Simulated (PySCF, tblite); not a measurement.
# C₅H₇FO₄S₂, a cluster of ions as drawn: infrared bands, NMR shifts and interaction energy, part 2 of 3

tblite 0.8.0 and PySCF 2.14.0. Atoms count from 0, parts from 1.

## 4. Nuclear shieldings: PBE0/pcSseg-1

What the job is given:

```
{"job": {"kind": "nmr", "xc": "PBE0", "basis": "pcSseg-1"}, "charge": 0, "multiplicity": 1, "parts": [{"atoms": "0-10", "charge": 1, "multiplicity": 1}, {"atoms": "11-18", "charge": -1, "multiplicity": 1}]}
F     -2.199838     1.035731     0.476956
C     -1.679578    -0.052499    -0.171462
C     -0.196547    -0.064924    -0.076354
C      0.598633     0.581404     0.768421
O      1.951884     0.344337     0.641263
C      2.181130    -0.826654    -0.034499
S      0.747651    -1.119925    -1.140012
H     -2.090388    -0.950047     0.307712
H     -2.005062     0.000291    -1.216521
H      0.329935     1.295390     1.523470
H      3.104798    -0.755812    -0.618100
C      2.010077    -3.724315     2.581377
S      1.235996    -2.223983     1.989480
O      2.353871    -1.917403     0.824338
O     -0.025343    -2.513293     1.387461
O      1.273663    -1.208924     2.986325
H      2.034580    -4.423040     1.757417
H      1.412246    -4.105115     3.399230
H      3.005099    -3.464410     2.913082
```

With the program's defaults for keys left out, this is: GIAO PBE0/pcSseg-1 NMR shielding, non-relativistic, gas phase.

Standard output:

```text
coarse grid: 18448 points
cycle   1  E = -1390.3026081819  dE =  3.009e+00  |g| = 1.349e+00  |ddm| = 4.465e+00
cycle   2  E = -1389.7178923953  dE =  5.847e-01  |g| = 2.265e+00  |ddm| = 2.701e+00
cycle   3  E = -1390.6052128104  dE = -8.873e-01  |g| = 3.049e-01  |ddm| = 1.901e+00
cycle   4  E = -1390.6208914895  dE = -1.568e-02  |g| = 1.136e-01  |ddm| = 2.961e-01
cycle   5  E = -1390.6229397826  dE = -2.048e-03  |g| = 2.790e-02  |ddm| = 8.104e-02
cycle   6  E = -1390.6230987377  dE = -1.590e-04  |g| = 7.637e-03  |ddm| = 2.581e-02
cycle   7  E = -1390.6231103372  dE = -1.160e-05  |g| = 2.383e-03  |ddm| = 8.453e-03
cycle   8  E = -1390.6231114793  dE = -1.142e-06  |g| = 6.698e-04  |ddm| = 2.649e-03
final grid: 173576 points
cycle   9  E = -1390.7471605710  dE = -3.908e-05  |g| = 1.624e-02  |ddm| = 3.388e-02
cycle  10  E = -1390.7471136212  dE =  4.695e-05  |g| = 2.267e-02  |ddm| = 2.838e-02
cycle  11  E = -1390.7472095889  dE = -9.597e-05  |g| = 2.223e-03  |ddm| = 1.733e-02
cycle  12  E = -1390.7472105223  dE = -9.333e-07  |g| = 5.734e-04  |ddm| = 2.299e-03
cycle  13  E = -1390.7472105875  dE = -6.519e-08  |g| = 2.450e-04  |ddm| = 7.834e-04
cycle  14  E = -1390.7472105998  dE = -1.230e-08  |g| = 5.643e-05  |ddm| = 2.309e-04
cycle  15  E = -1390.7472106002  dE = -4.675e-10  |g| = 2.598e-05  |ddm| = 6.228e-05
converged SCF energy = -1390.7472106002

GIAO shielding tensors (ppm)
atom      isotropic    diamagn.    paramagn.     s11        s22        s33       span
  0 F      425.755     473.202     -47.447    401.635    410.345    465.286     63.652
  1 C      104.563     238.487    -133.924     74.744     82.683    156.264     81.520
  2 C       61.845     268.493    -206.648    -21.703     83.287    123.952    145.655
  3 C       47.659     254.486    -206.828    -32.038     81.399     93.615    125.652
  4 O      152.482     401.849    -249.367    114.743    164.126    178.577     63.834
  5 C       74.024     258.268    -184.244     49.690     82.316     90.065     40.375
  6 S      379.114    1059.967    -680.853    202.418    325.246    609.677    407.259
  7 H       26.012      28.605      -2.593     21.531     27.795     28.709      7.178
  8 H       26.354      28.501      -2.147     21.031     28.096     29.935      8.903
  9 H       25.251      34.302      -9.052     22.089     25.651     28.012      5.923
 10 H       24.632      31.971      -7.339     20.397     23.530     29.971      9.574
 11 C      141.089     252.998    -111.909    116.284    117.410    189.574     73.290
 12 S      183.036    1056.532    -873.496     33.705    148.177    367.227    333.522
 13 O       70.181     406.861    -336.681      8.365     73.697    128.481    120.116
 14 O       89.242     404.444    -315.202     50.509     79.214    138.002     87.492
 15 O       91.764     400.407    -308.643     49.208     83.192    142.892     93.684
 16 H       28.996      27.201       1.795     25.291     27.628     34.069      8.777
 17 H       29.107      23.353       5.755     26.039     26.566     34.717      8.678
 18 H       28.987      24.991       3.996     25.458     27.201     34.303      8.846

== part 1 alone, relaxed ==
coarse grid: 10624 points
cycle   1  E = -727.0954222461  dE =  1.745e+00  |g| = 5.883e-01  |ddm| = 3.302e+00
cycle   2  E = -727.0266106601  dE =  6.881e-02  |g| = 8.806e-01  |ddm| = 1.213e+00
cycle   3  E = -727.1622341441  dE = -1.356e-01  |g| = 1.023e-01  |ddm| = 6.972e-01
cycle   4  E = -727.1638313286  dE = -1.597e-03  |g| = 5.435e-02  |ddm| = 1.238e-01
cycle   5  E = -727.1644314010  dE = -6.001e-04  |g| = 1.459e-02  |ddm| = 5.021e-02
cycle   6  E = -727.1644729715  dE = -4.157e-05  |g| = 2.562e-03  |ddm| = 1.566e-02
cycle   7  E = -727.1644742470  dE = -1.275e-06  |g| = 1.111e-03  |ddm| = 2.998e-03
final grid: 100880 points
cycle   8  E = -727.2247763861  dE = -1.862e-05  |g| = 1.192e-02  |ddm| = 2.430e-02
cycle   9  E = -727.2247394853  dE =  3.690e-05  |g| = 1.827e-02  |ddm| = 2.171e-02
cycle  10  E = -727.2248043386  dE = -6.485e-05  |g| = 1.626e-03  |ddm| = 1.340e-02
cycle  11  E = -727.2248048873  dE = -5.487e-07  |g| = 4.219e-04  |ddm| = 1.673e-03
cycle  12  E = -727.2248049325  dE = -4.515e-08  |g| = 1.619e-04  |ddm| = 6.724e-04
cycle  13  E = -727.2248049381  dE = -5.638e-09  |g| = 4.023e-05  |ddm| = 1.587e-04
cycle  14  E = -727.2248049385  dE = -3.445e-10  |g| = 1.899e-05  |ddm| = 5.420e-05
converged SCF energy = -727.2248049385

GIAO shielding tensors (ppm)
atom      isotropic    diamagn.    paramagn.     s11        s22        s33       span
  0 F      412.775     469.526     -56.751    350.428    404.024    483.873    133.445
  1 C      106.912     235.942    -129.030     84.053     84.978    151.706     67.652
  2 C       25.748     269.194    -243.446    -38.551     11.316    104.477    143.028
  3 C       34.927     252.988    -218.062    -47.487     43.786    108.480    155.967
  4 O      -66.221     392.608    -458.829   -319.172   -117.807    238.317    557.490
  5 C       -8.480     259.290    -267.770   -126.687     -2.819    104.066    230.752
  6 S      145.879    1055.373    -909.494   -145.962    145.314    438.286    584.247
  7 H       25.126      25.721      -0.595     20.281     25.329     29.768      9.487
  8 H       25.130      25.710      -0.580     20.301     25.323     29.766      9.465
  9 H       22.774      29.591      -6.818     18.819     23.182     26.321      7.502
 10 H       21.487      26.752      -5.265     18.333     20.721     25.408      7.075

== part 2 alone, relaxed ==
coarse grid: 7832 points
cycle   1  E = -662.9634459654  dE =  1.335e+00  |g| = 1.299e+00  |ddm| = 2.892e+00
cycle   2  E = -662.5379279037  dE =  4.255e-01  |g| = 2.034e+00  |ddm| = 2.565e+00
cycle   3  E = -663.2543393987  dE = -7.164e-01  |g| = 1.627e-01  |ddm| = 1.685e+00
cycle   4  E = -663.2603365948  dE = -5.997e-03  |g| = 4.343e-02  |ddm| = 1.725e-01
cycle   5  E = -663.2607623784  dE = -4.258e-04  |g| = 1.233e-02  |ddm| = 3.910e-02
cycle   6  E = -663.2607975780  dE = -3.520e-05  |g| = 1.841e-03  |ddm| = 1.323e-02
cycle   7  E = -663.2607982002  dE = -6.222e-07  |g| = 1.881e-04  |ddm| = 1.590e-03
final grid: 72696 points
cycle   8  E = -663.3234416624  dE = -1.277e-05  |g| = 9.930e-03  |ddm| = 1.670e-02
cycle   9  E = -663.3234221524  dE =  1.951e-05  |g| = 1.397e-02  |ddm| = 1.783e-02
cycle  10  E = -663.3234599958  dE = -3.784e-05  |g| = 1.414e-03  |ddm| = 1.097e-02
cycle  11  E = -663.3234603528  dE = -3.570e-07  |g| = 1.798e-04  |ddm| = 1.163e-03
cycle  12  E = -663.3234603604  dE = -7.576e-09  |g| = 5.972e-05  |ddm| = 2.044e-04
cycle  13  E = -663.3234603611  dE = -7.134e-10  |g| = 1.506e-05  |ddm| = 4.999e-05
converged SCF energy = -663.3234603611

GIAO shielding tensors (ppm)
atom      isotropic    diamagn.    paramagn.     s11        s22        s33       span
  0 C      141.185     255.996    -114.812    119.055    119.083    185.416     66.361
  1 S      189.951    1049.567    -859.617     44.175    262.770    262.906    218.731
  2 O      102.883     402.928    -300.044     68.207     86.656    153.787     85.580
  3 O      102.893     402.922    -300.029     68.180     86.678    153.821     85.641
  4 O      102.827     402.925    -300.098     68.054     86.651    153.775     85.722
  5 H       30.081      32.493      -2.413     27.648     28.516     34.077      6.429
  6 H       30.083      32.496      -2.413     27.647     28.522     34.079      6.433
  7 H       30.082      32.497      -2.415     27.647     28.523     34.074      6.427
```

Wall time 2 min (1 thread of Intel Xeon Platinum 8259CL at 2.50GHz, shared host); peak memory 1.1 GiB.

The references, computed at this level on geometries of the same kind, shield at (ppm): ¹H TMS 31.72, ¹³C TMS 186.9, ¹⁹F CFCl3 170.9, ¹⁷O H2O 336.1, ³³S CS2 504. Their shielding less the atom's gives the shift. The references are single molecules in the gas phase, so shifts against H2O, NH3, PH3, H3PO4 or CFCl3 are not on the usual liquid scales and can be off by tens of ppm.

```
atoms                            environment  σ (ppm)  δ (ppm)
   C3               carbon bonded to C, O, H     47.7    139.3
   C2                carbon bonded to 2 C, S     61.8    125.1
   C5             carbon bonded to 2 O, S, H     74.0    112.9
   C1             carbon bonded to C, F, 2 H    104.6     82.4
  C11                carbon bonded to S, 3 H    141.1     45.8
  H10  hydrogen on a carbon bonded to 2 O, S    24.63     7.08
   H9    hydrogen on a carbon bonded to C, O    25.25     6.47
   H7    hydrogen on a carbon bonded to C, F    26.01     5.71
   H8    hydrogen on a carbon bonded to C, F    26.35     5.36
  H18       hydrogen on a carbon bonded to S    28.99     2.73
  H16       hydrogen on a carbon bonded to S    29.00     2.72
  H17       hydrogen on a carbon bonded to S    29.11     2.61
   F0                   fluorine bonded to C    425.8   -254.8
  O13                  oxygen bonded to C, S     70.2    265.9
  O14                     oxygen bonded to S     89.2    246.8
  O15                     oxygen bonded to S     91.8    244.3
   O4                   oxygen bonded to 2 C    152.5    183.6
  S12                sulfur bonded to C, 3 O      183      321
   S6                   sulfur bonded to 2 C      379      125
```

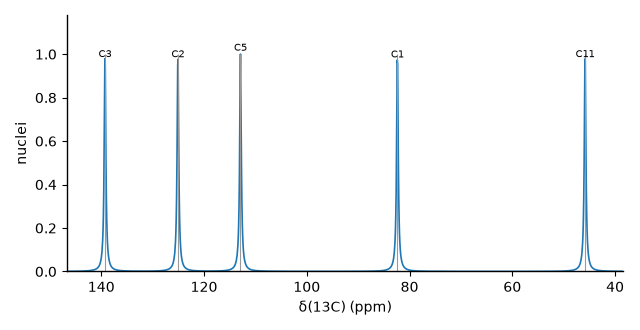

¹³C lines at the computed shifts, without couplings. Lines are broadened to a width of 0.37 ppm (Lorentzian).

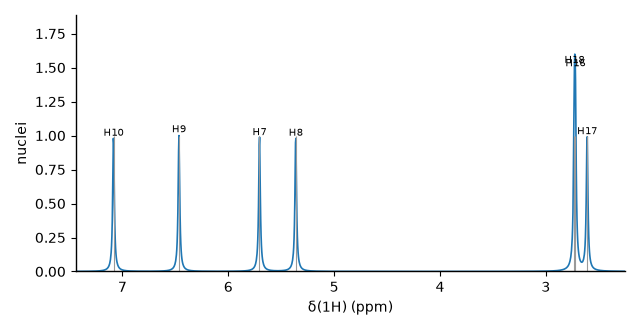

¹H lines at the computed shifts, without couplings. Lines are broadened to a width of 0.02 ppm (Lorentzian).

Charges from the same density, by scheme (e):

```
atoms  Mulliken    IAO  Hirshfeld  ESP fit
   F0     -0.33  -0.32      -0.11    -0.25
   C1      0.34   0.05       0.03     0.12
   C2     -0.56  -0.17      -0.06    -0.11
   C3      0.30   0.01      -0.01    -0.09
   O4     -0.41  -0.32      -0.11    -0.25
   C5      0.20   0.17       0.11     0.17
   S6      0.17   0.12       0.00    -0.12
  C11     -0.35  -0.63      -0.11    -0.76
  S12      1.13   2.14       0.56     1.09
  O13     -0.55  -0.60      -0.16    -0.32
  O14     -0.50  -0.87      -0.29    -0.47
  O15     -0.49  -0.85      -0.30    -0.46
```

IAO charges:

F0 -0.32; C1 0.05; C2 -0.17; C3 0.01; O4 -0.32; C5 0.17; S6 0.12; H7 0.17; H8 0.15; H9 0.19; H10 0.19; C11 -0.63; S12 2.14; O13 -0.60; O14 -0.87; O15 -0.85; H16 0.19; H17 0.19; H18 0.19

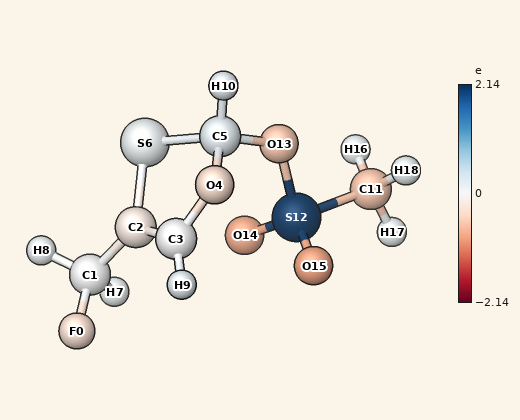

IAO charges, as colours on the atoms.

Mayer bond orders: F0–C1 0.92, C1–C2 1.00, C2–C3 1.72, C3–O4 0.93, O4–C5 1.01, C5–S6 1.04, S6–C2 1.02, C11–S12 0.94, S12–O13 0.85, S12–O14 1.77, S12–O15 1.80, C5–O13 0.87.

Ring of atoms C2, C3, O4, C5, S6: NICS(0) -8.4, NICS(1) -4.2, NICS(1)zz -10.5 ppm (means of both faces).

What binding changes (parts relaxed alone, same level, their own basis):

```
atom  σ alone (ppm)  σ in the cluster  shift on binding (ppm)
  S6         145.88            379.11                 -233.23
  O4         -66.22            152.48                 -218.70
  C5          -8.48             74.02                  -82.50
  C2          25.75             61.85                  -36.10
 O13         102.88             70.18                  +32.70
 H10          21.49             24.63                   -3.15
  H9          22.77             25.25                   -2.48
  H8          25.13             26.35                   -1.22
 H18          30.08             28.99                   +1.09
```

## 5. Interaction energy: PBE0-D3(BJ)/def2-SVP

Same as in step 4 but for these lines:

```diff
@@ -1,2 +1,2 @@
-{"job": {"kind": "nmr", "xc": "PBE0", "basis": "pcSseg-1"}, "charge": 0, "multiplicity": 1, "parts": [{"atoms": "0-10", "charge": 1, "multiplicity": 1}, {"atoms": "11-18", "charge": -1, "multiplicity": 1}]}
+{"job": {"kind": "inter", "xc": "PBE0", "basis": "def2-SVP", "disp": "d3bj", "pairs": false}, "charge": 0, "multiplicity": 1, "parts": [{"atoms": "0-10", "charge": 1, "multiplicity": 1}, {"atoms": "11-18", "charge": -1, "multiplicity": 1}]}
 F     -2.199838     1.035731     0.476956
```

Method: PBE0-D3(BJ)/def2-SVP interaction energy, counterpoise and uncorrected, gas phase.

Standard output:

```text
part 1, own basis, geometry of the cluster
coarse grid: 10624 points
cycle   1  E = -726.6692043060  dE =  1.415e+00  |g| = 6.580e-01  |ddm| = 3.730e+00
cycle   2  E = -726.4585245155  dE =  2.107e-01  |g| = 1.195e+00  |ddm| = 1.938e+00
cycle   3  E = -726.7558540849  dE = -2.973e-01  |g| = 2.044e-01  |ddm| = 1.283e+00
cycle   4  E = -726.7641995253  dE = -8.345e-03  |g| = 1.037e-01  |ddm| = 3.041e-01
cycle   5  E = -726.7667361590  dE = -2.537e-03  |g| = 3.237e-02  |ddm| = 1.180e-01
cycle   6  E = -726.7669382470  dE = -2.021e-04  |g| = 1.486e-02  |ddm| = 4.437e-02
cycle   7  E = -726.7669968763  dE = -5.863e-05  |g| = 1.992e-03  |ddm| = 1.710e-02
cycle   8  E = -726.7669977481  dE = -8.717e-07  |g| = 8.397e-04  |ddm| = 2.684e-03
final grid: 100880 points
cycle   9  E = -726.8554722922  dE = -3.843e-06  |g| = 1.272e-02  |ddm| = 2.525e-02
cycle  10  E = -726.8553955995  dE =  7.669e-05  |g| = 2.241e-02  |ddm| = 2.847e-02
cycle  11  E = -726.8555064851  dE = -1.109e-04  |g| = 2.850e-03  |ddm| = 1.923e-02
cycle  12  E = -726.8555086776  dE = -2.193e-06  |g| = 5.557e-04  |ddm| = 3.296e-03
cycle  13  E = -726.8555087512  dE = -7.361e-08  |g| = 2.095e-04  |ddm| = 7.335e-04
cycle  14  E = -726.8555087609  dE = -9.617e-09  |g| = 8.871e-05  |ddm| = 2.912e-04
cycle  15  E = -726.8555087630  dE = -2.118e-09  |g| = 1.749e-05  |ddm| = 1.132e-04
cycle  16  E = -726.8555087630  dE = -6.003e-11  |g| = 6.113e-06  |ddm| = 1.890e-05
converged SCF energy = -726.8555087630

part 2, own basis, geometry of the cluster
coarse grid: 7832 points
cycle   1  E = -662.5577380967  dE =  1.316e+00  |g| = 1.334e+00  |ddm| = 3.312e+00
cycle   2  E = -661.7980289137  dE =  7.597e-01  |g| = 2.356e+00  |ddm| = 4.603e+00
cycle   3  E = -662.8721528780  dE = -1.074e+00  |g| = 3.556e-01  |ddm| = 3.694e+00
cycle   4  E = -662.8959555385  dE = -2.380e-02  |g| = 1.437e-01  |ddm| = 4.901e-01
cycle   5  E = -662.8993592200  dE = -3.404e-03  |g| = 4.765e-02  |ddm| = 1.709e-01
cycle   6  E = -662.8998667181  dE = -5.075e-04  |g| = 7.202e-03  |ddm| = 5.173e-02
cycle   7  E = -662.8998786651  dE = -1.195e-05  |g| = 2.017e-03  |ddm| = 9.759e-03
cycle   8  E = -662.8998796658  dE = -1.001e-06  |g| = 2.800e-04  |ddm| = 3.152e-03
final grid: 72696 points
cycle   9  E = -662.9881470949  dE = -1.431e-05  |g| = 8.572e-03  |ddm| = 2.299e-02
cycle  10  E = -662.9881326543  dE =  1.444e-05  |g| = 1.190e-02  |ddm| = 1.918e-02
cycle  11  E = -662.9881623790  dE = -2.972e-05  |g| = 1.529e-03  |ddm| = 1.189e-02
cycle  12  E = -662.9881628501  dE = -4.711e-07  |g| = 2.889e-04  |ddm| = 1.686e-03
cycle  13  E = -662.9881628647  dE = -1.463e-08  |g| = 1.300e-04  |ddm| = 4.157e-04
cycle  14  E = -662.9881628679  dE = -3.178e-09  |g| = 3.024e-05  |ddm| = 1.527e-04
cycle  15  E = -662.9881628681  dE = -1.976e-10  |g| = 5.373e-06  |ddm| = 3.152e-05
converged SCF energy = -662.9881628681

part 1, own basis, relaxed alone
coarse grid: 10624 points
cycle   1  E = -726.7467250729  dE =  1.689e+00  |g| = 5.994e-01  |ddm| = 3.805e+00
cycle   2  E = -726.6727178833  dE =  7.401e-02  |g| = 8.865e-01  |ddm| = 1.508e+00
cycle   3  E = -726.8191669561  dE = -1.464e-01  |g| = 1.005e-01  |ddm| = 8.825e-01
cycle   4  E = -726.8208159265  dE = -1.649e-03  |g| = 5.313e-02  |ddm| = 1.346e-01
cycle   5  E = -726.8214250837  dE = -6.092e-04  |g| = 1.319e-02  |ddm| = 5.793e-02
cycle   6  E = -726.8214634092  dE = -3.833e-05  |g| = 2.662e-03  |ddm| = 1.741e-02
cycle   7  E = -726.8214647731  dE = -1.364e-06  |g| = 1.341e-03  |ddm| = 3.593e-03
final grid: 100880 points
cycle   8  E = -726.9086036091  dE = -1.207e-05  |g| = 1.147e-02  |ddm| = 2.539e-02
cycle   9  E = -726.9085670229  dE =  3.659e-05  |g| = 1.758e-02  |ddm| = 2.397e-02
cycle  10  E = -726.9086317089  dE = -6.469e-05  |g| = 1.589e-03  |ddm| = 1.478e-02
cycle  11  E = -726.9086322913  dE = -5.824e-07  |g| = 3.957e-04  |ddm| = 1.909e-03
cycle  12  E = -726.9086323344  dE = -4.305e-08  |g| = 1.283e-04  |ddm| = 6.437e-04
cycle  13  E = -726.9086323380  dE = -3.592e-09  |g| = 3.554e-05  |ddm| = 1.410e-04
cycle  14  E = -726.9086323383  dE = -2.772e-10  |g| = 1.733e-05  |ddm| = 5.361e-05
converged SCF energy = -726.9086323383

part 2, own basis, relaxed alone
coarse grid: 7832 points
cycle   1  E = -662.6193106089  dE =  1.329e+00  |g| = 1.293e+00  |ddm| = 3.340e+00
cycle   2  E = -662.1805401135  dE =  4.388e-01  |g| = 2.012e+00  |ddm| = 3.039e+00
cycle   3  E = -662.9242137106  dE = -7.437e-01  |g| = 1.690e-01  |ddm| = 1.998e+00
cycle   4  E = -662.9308647107  dE = -6.651e-03  |g| = 4.317e-02  |ddm| = 2.220e-01
cycle   5  E = -662.9312937981  dE = -4.291e-04  |g| = 1.384e-02  |ddm| = 5.128e-02
cycle   6  E = -662.9313408310  dE = -4.703e-05  |g| = 1.326e-03  |ddm| = 1.645e-02
cycle   7  E = -662.9313412134  dE = -3.824e-07  |g| = 1.622e-04  |ddm| = 1.516e-03
final grid: 72696 points
cycle   8  E = -663.0196824253  dE = -1.350e-05  |g| = 8.606e-03  |ddm| = 2.292e-02
cycle   9  E = -663.0196686103  dE =  1.382e-05  |g| = 1.174e-02  |ddm| = 1.869e-02
cycle  10  E = -663.0196982748  dE = -2.966e-05  |g| = 1.280e-03  |ddm| = 1.128e-02
cycle  11  E = -663.0196986034  dE = -3.287e-07  |g| = 1.596e-04  |ddm| = 1.294e-03
cycle  12  E = -663.0196986090  dE = -5.550e-09  |g| = 5.723e-05  |ddm| = 2.148e-04
cycle  13  E = -663.0196986097  dE = -7.009e-10  |g| = 1.600e-05  |ddm| = 6.435e-05
converged SCF energy = -663.0196986097

cluster
final grid: 173576 points
cycle   1  E = -1390.0745741891  dE = -3.869e-01  |g| = 5.214e-01  |ddm| = 3.008e+00
cycle   2  E = -1390.0070053545  dE =  6.757e-02  |g| = 8.129e-01  |ddm| = 1.582e+00
cycle   3  E = -1390.1365219851  dE = -1.295e-01  |g| = 1.306e-01  |ddm| = 8.169e-01
cycle   4  E = -1390.1397478995  dE = -3.226e-03  |g| = 3.770e-02  |ddm| = 1.749e-01
cycle   5  E = -1390.1399761945  dE = -2.283e-04  |g| = 1.856e-02  |ddm| = 5.430e-02
cycle   6  E = -1390.1400444032  dE = -6.821e-05  |g| = 4.492e-03  |ddm| = 2.136e-02
cycle   7  E = -1390.1400476600  dE = -3.257e-06  |g| = 2.335e-03  |ddm| = 6.344e-03
cycle   8  E = -1390.1400488232  dE = -1.163e-06  |g| = 3.795e-04  |ddm| = 2.597e-03
cycle   9  E = -1390.1400488536  dE = -3.036e-08  |g| = 1.583e-04  |ddm| = 6.491e-04
cycle  10  E = -1390.1400488587  dE = -5.140e-09  |g| = 4.070e-05  |ddm| = 1.885e-04
cycle  11  E = -1390.1400488590  dE = -2.556e-10  |g| = 2.147e-05  |ddm| = 6.118e-05
converged SCF energy = -1390.1400488590

part 1 in the basis of the cluster
final grid: 173576 points
cycle   1  E = -726.8587390082  dE = -3.221e-03  |g| = 6.863e-03  |ddm| = 5.611e-01
cycle   2  E = -726.8587489321  dE = -9.924e-06  |g| = 4.673e-03  |ddm| = 2.898e-02
cycle   3  E = -726.8587521561  dE = -3.224e-06  |g| = 3.066e-03  |ddm| = 9.748e-03
cycle   4  E = -726.8587543088  dE = -2.153e-06  |g| = 1.343e-03  |ddm| = 4.241e-03
cycle   5  E = -726.8587547829  dE = -4.742e-07  |g| = 4.767e-04  |ddm| = 1.846e-03
cycle   6  E = -726.8587548413  dE = -5.833e-08  |g| = 6.758e-05  |ddm| = 5.248e-04
cycle   7  E = -726.8587548422  dE = -9.641e-10  |g| = 2.430e-05  |ddm| = 9.027e-05
converged SCF energy = -726.8587548422

part 2 in the basis of the cluster
final grid: 173576 points
cycle   1  E = -663.0061025710  dE = -1.794e-02  |g| = 4.736e-02  |ddm| = 9.193e-01
cycle   2  E = -663.0057101404  dE =  3.924e-04  |g| = 6.999e-02  |ddm| = 1.349e-01
cycle   3  E = -663.0066311137  dE = -9.210e-04  |g| = 1.533e-02  |ddm| = 8.110e-02
cycle   4  E = -663.0066766757  dE = -4.556e-05  |g| = 4.008e-03  |ddm| = 1.744e-02
cycle   5  E = -663.0066793221  dE = -2.646e-06  |g| = 1.709e-03  |ddm| = 5.149e-03
cycle   6  E = -663.0066799060  dE = -5.838e-07  |g| = 1.773e-04  |ddm| = 1.699e-03
cycle   7  E = -663.0066799117  dE = -5.693e-09  |g| = 9.017e-05  |ddm| = 2.502e-04
cycle   8  E = -663.0066799131  dE = -1.466e-09  |g| = 3.186e-05  |ddm| = 1.066e-04
cycle   9  E = -663.0066799133  dE = -1.974e-10  |g| = 8.074e-06  |ddm| = 3.617e-05
converged SCF energy = -663.0066799133

Interaction energy (kcal/mol)
  counterpoise     -177.004
  uncorrected      -190.656
  dispersion part    -4.681
  deformation        53.092
  binding          -123.911

Decomposition of the uncorrected value (kcal/mol)
  electrostatic    -312.351
  Pauli             410.250
  orbital          -283.875
  dispersion         -4.681

Charge of each part in the cluster: 0.389 -0.389
```

Wall time 1.8 min (1 thread of Intel Xeon Platinum 8259CL at 2.50GHz, shared host); peak memory 0.63 GiB.

Contacts at this geometry (a selection, picked against the atoms' radii; other short pairs can be missing):

```
   atoms  distance (Å)  kind (by distance and angle)  angle (°)
C5···O13          1.40              bonding distance          –
```

The decomposition goes in steps from the parts' own densities: electrostatics between them unchanged, then the rise on making their orbitals orthogonal (called Pauli here; it holds the exchange-correlation between the parts too, so it can be small or negative at long range), then orbital relaxation, then the dispersion term. Charges of the parts share the cluster's density out in proportion to the parts' own densities.

The SCF energies in the log hold no dispersion term; the tabulated energies do.

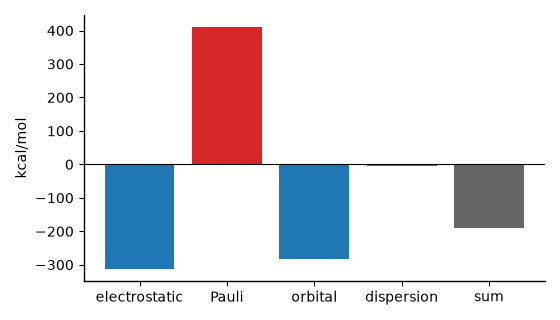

The terms of the uncorrected interaction energy.

The parts:

```
part          SMILES  deformation (kcal/mol)  HOMO alone (eV)  charge in the cluster (e)
   1   FCc1co[cH+]s1                   33.31           -13.48                      0.389
   2  CS(=O)(=O)[O-]                   19.79            -1.34                     -0.389
```

At this geometry C5 and O13 of different parts are bonded (1.40 Å), so this energy is mostly that of cutting a chemical bond between strained fragments, not an intermolecular interaction.

(Part 2 of 3 ends here.)
